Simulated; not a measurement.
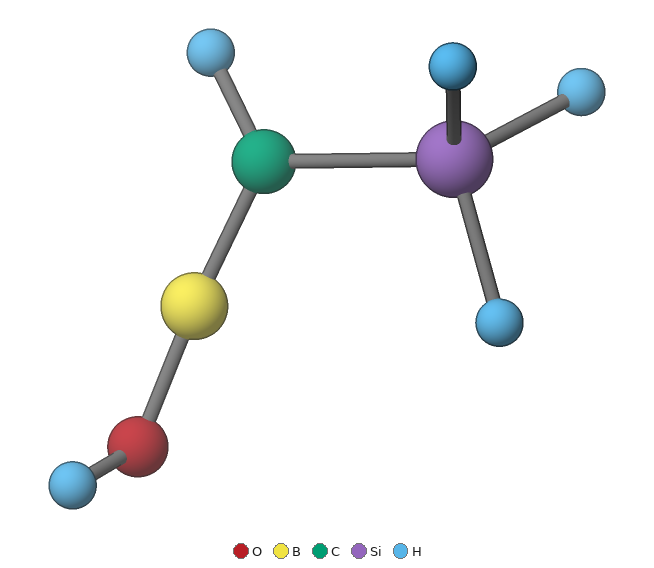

The geometry was computed by an optimisation with PBE-D4/def2-SVP. No frequency run is at hand to confirm it as a minimum. Properties computed with RKS PBE-D4/def2-SVP.

Q: Estimate the dipole moment.

A: 3.13 D.

Q: Estimate the dispersion correction.

A: −15.8 kJ/mol.

Run time: the run behind this (9 atoms in its input) took 17 s of wall time on 2 threads of Arm Neoverse V2. The host was shared, so the time is rough. The program was a development build.
